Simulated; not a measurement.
# Band gap of Si2As4W (MoSi2N4-type monolayer) from density functionals to GW, part 2 of 2

Which level of theory is worth its cost for the gap of Si2As4W (MoSi2N4-type monolayer)?

Density functionals, hybrids and G0W0, plane waves, PAW. Known limits of the many-body steps: not at the basis limit; coarse mesh for a sheet; no spin-orbit coupling.

So far. Step 4 (HSE06 on the 6×6×1 mesh): The gap stands +0.28 eV against LDA. Step 5 (PBE0 on the 6×6×1 mesh): The gap stands +0.85 eV against LDA.

In doubt: masses and optical values from hybrid runs of this build are listed as unsure (step 7), which bears on the screening that GW takes from such a start.

## Step 6: G0W0@LDA, 6×6×1 mesh, 556 empty bands, screening to 65 eV, PAW set soft_1 files

Now the one-shot GW correction: screening in the RPA, then the self-energy of the levels asked for. This step takes PAW set soft_1 files.

This step: G0W0 on LDA, plane waves, PAW; PAW set soft_1.

input.yaml

```yaml
crystal:
  lattice:
    - [3.5515699494, 0.0, 0.0]
    - [-1.7757849747, 3.0757497995, 0.0]
    - [0.0, 0.0, 42.8]
  atoms:
    - { symbol: W, position: [0.0, 0.0, 0.5] }
    - { symbol: As, position: [0.3333333333, 0.6666666667, 0.5345136757] }
    - { symbol: As, position: [0.3333333333, 0.6666666667, 0.4654863243] }
    - { symbol: Si, position: [0.3333333333, 0.6666666667, 0.5886517272] }
    - { symbol: Si, position: [0.3333333333, 0.6666666667, 0.4113482728] }
    - { symbol: As, position: [0.6666666667, 0.3333333333, 0.6143724848] }
    - { symbol: As, position: [0.6666666667, 0.3333333333, 0.3856275152] }
  periodic: [true, true, false]
kpoints:
  mp_grid: { grid: [6, 6, 1] }
hamiltonian:
  xc: lda
  pseudopotentials: { kind: paw, paw: { folder: soft_1 }, xc_functional: pbe }
scf:
  occupations: { method: fixed }
  convergence: { dr2_threshold: 1.0e-10 }
gw:
  n_empty_bands: 556
  ecut_chi: 65.0
  qp_bands: [v2, c2]
  qp_kpoints: band_edges
  screening: { model: contour_deformation }
```

Launch:

```bash
$ dft run input.yaml --threads 4 --pin off --max-ram 17510MiB --backend cpu --events-out ev --progress --plain --runs-dir out
```

Numbers of over 12 decimals in the logs are rounded to 6 here.

The log of the run:

```text
[...]
Crystal: 7 atoms, lattice volume = 467.536 Å³
Basis set: ecut = 420 eV, 9017 PW (Γ)
Bands: 50, of which v1, the nominal top of the filled ones, is band 41 counted from 1 (40 counted from 0)
Symmetry: 12 space group operations
[...]
k-points: 7 of 36 (time reversal used)
[...]
5    43     -3.2964   -13.8767    -3.9837   -18.7739  0.6354    -2.6853    -2.3829  root ?
     6    40     -6.9061   -15.4489     1.7228   -13.5854  0.6659    -7.0501    -7.0468  root
     6    41     -4.8768   -18.2790     0.0785   -18.5508  0.6708    -4.5381    -4.5265  root
     6    42     -4.3741   -14.8146    -3.3414   -18.6148  0.6671    -3.7988    -3.9153  root ?
     6    43     -3.8122   -11.9340    -3.9285   -16.3405  0.6819    -3.2178    -3.3343  root ?
[key lines of the parts left out:]
SCF converged after 14 iterations
Free energy (F): -30442.722323 eV
Fermi energy:    -4.876832 eV
```

Run time: 16 min. Hardware: 4 threads of Arm Neoverse V1, shared host; peak memory 7.2 GiB; 62 min of CPU time.

Numbers from this step:

| Quantity | Value |
| --- | --- |
| bands summed | 597 |
| plane waves in the screening matrix | 579 |
| G0W0 gap on the mesh | 0.6112 eV |
| k of the valence top | 0.3333, 0.3333, 0 |
| k of the conduction bottom | 0.3333, 0.3333, 0 |
| starting gap on the mesh | 0.5027 eV |
| least direct G0W0 gap on the computed points | 0.6112 eV |

The gap on the mesh goes from 0.50 eV to 0.61 eV, a correction of +0.11 eV. The program marks an edge row as in doubt. Between the two edge states, bare exchange in place of the xc potential would open the gap by 3.53 eV, and correlation takes back 3.42 eV.

## Step 7: G0W0@HSE06, 6×6×1 mesh, 258 empty bands, screening to 39 eV, PAW set soft_1 files

The same correction from a different start measures what one shot leaves open. Bands and cutoff are not those of the step before, so part of the change comes from them.

This step: G0W0 on HSE06, plane waves, PAW; PAW set soft_1.

Changes to input.yaml since step 6:

```diff
@@ -17,10 +17,9 @@
 hamiltonian:
-  xc: lda
-  pseudopotentials: { kind: paw, paw: { folder: soft_1 }, xc_functional: pbe }
+  xc: hse06
+  pseudopotentials: { kind: paw, paw: { folder: soft_1 } }
 scf:
   occupations: { method: fixed }
-  convergence: { dr2_threshold: 1.0e-10 }
 gw:
-  n_empty_bands: 556
-  ecut_chi: 65.0
+  n_empty_bands: 258
+  ecut_chi: 39.0
   qp_bands: [v2, c2]
```

The log of the run:

```text
[...]
Crystal: 7 atoms, lattice volume = 467.536 Å³
Basis set: ecut = 420 eV, 9017 PW (Γ)
Bands: 50, of which v1, the nominal top of the filled ones, is band 41 counted from 1 (40 counted from 0)
Symmetry: 12 space group operations
[...]
k-points: 7 of 36 (time reversal used)
[...]
1    43     -2.4228    -9.6771    -3.5062   -13.5705  0.7375    -2.0176    -2.0357  root
[...]
5    43     -2.7515   -13.4459    -3.7757   -17.6816  0.7721    -2.2275    -2.2917  root
     6    40     -7.3017   -15.4414     1.8906   -13.7465  0.7182    -7.1085    -7.1060  root
     6    41     -4.8689   -18.1591     0.4061   -18.2169  0.7237    -4.4157    -4.4050  root
     6    42     -4.0903   -14.7111    -2.7782   -18.0298  0.7206    -3.4998    -3.5497  root ?
     6    43     -3.2834   -11.6088    -3.4216   -15.4838  0.7325    -2.8025    -2.8300  root
[key lines of the parts left out:]
Free energy (F): -31088.820385 eV
Fermi energy:    -4.868938 eV
```

Run time: 12 min. Hardware: 4 threads; peak memory 11 GiB; 46 min of CPU time.

This step gave:

```
bands summed                                 : 299
plane waves in the screening matrix          : 241
G0W0 gap on the mesh                         : 0.8553 eV
k of the valence top                         : 0.3333, 0.3333, 0
k of the conduction bottom                   : 0.3333, 0.3333, 0
starting gap on the mesh                     : 0.7786 eV
least direct G0W0 gap on the computed points : 0.8553 eV
```

Against the run with 6×6×1 mesh, 556 empty bands, screening to 65 eV, PAW set soft_1 files on LDA, the gap moves by +0.24 eV, while the start moved by +0.28 eV.

## Step 8: The ladder

Times are wall times on 4 threads of Arm Neoverse V1, shared host, good to a factor of about two. G0W0 rows are gaps on the mesh, lowered by the amount that the mesh misses the start's edges, a rough step that assumes the same correction there, and left as they are where G0W0 moved an edge. Each GW time includes its own self-consistent start, and the row with a band path holds that path's cost.

```tsv
level	mesh	empty bands, cutoff	gap (eV)	least direct gap (eV)	time
LDA	6×6×1	-	0.50	0.50	15 s
LDA+SOC	9×9×1	-	0.23	0.23	3.3 min
HSE06	6×6×1	-	0.78	0.78	3 min
PBE0	6×6×1	-	1.35	1.35	2.8 min
G0W0@LDA	6×6×1	556, 65 eV	0.61	-	16 min
G0W0@HSE06	6×6×1	258, 39 eV	0.86	-	12 min
```

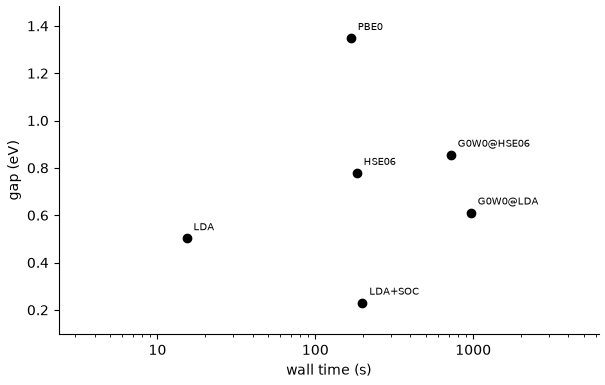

Gap against wall time for each level.

## Step 9: Summary of results

| Quantity | Value |
| --- | --- |
| LDA | 0.50 eV |
| LDA+SOC | 0.23 eV |
| HSE06 | 0.78 eV |
| PBE0 | 1.35 eV |
| G0W0@LDA | 0.61 eV (597 bands) |
| G0W0@HSE06 | 0.86 eV (299 bands) |
| how G0W0 is read | gap on the mesh, lowered by the amount that the mesh misses the start's edges, a rough step that assumes the same correction there |
| known limits | not at the basis limit; coarse mesh for a sheet; no spin-orbit coupling |

The lowest rung within 0.25 eV of G0W0@LDA is LDA (0.50 eV). Of the functionals, LDA lies nearest G0W0@LDA (−0.11 eV), at 0.016 times its time. The G0W0 values span 0.24 eV over their starting points, which themselves span 0.28 eV; the highest and lowest are at different counts of bands, so the spread is not like for like. PBE0 lies 0.57 eV above HSE06, from the long-range exchange that HSE06 screens away. Spin-orbit coupling changes the LDA gap by −0.27 eV; only rows marked SOC hold it. The G0W0 rows differ in bands and cutoff, so their differences hold a basis part of either sign. Bands and cutoff are finite, so the gap is not at the basis limit. The miss can reach some tenths of an eV and take either sign; the mesh is an error of its own. Mesh or cutoff lie under what a gap needs, so these runs test behaviour and cost; their gaps are not to be quoted. The mesh in the plane is coarse for a sheet; gap and any exciton binding can still move on denser ones. The program marks a band-edge row as in doubt, so the gap is less sure than its digits.

[Paths, hosts, dates, memory and timing lines, banners, echoed tables and standing remarks are left out of the program output.]

[Logs are printed without paths, hosts, clocks, repeated set-up lines and the standing remarks that a program may print on its own settings, such as how far it seeks lower states.]

[Runs of the session that timed out or met a known fault of the program may be left out.]

[Cells called generated may have been cut or substituted from an entry of the Crystallography Open Database or the Materials Project.]

[Hosts, paths, dates, database ids (printed as entryN), source tags and the programs' standing remarks are cut or masked in the printed files.]
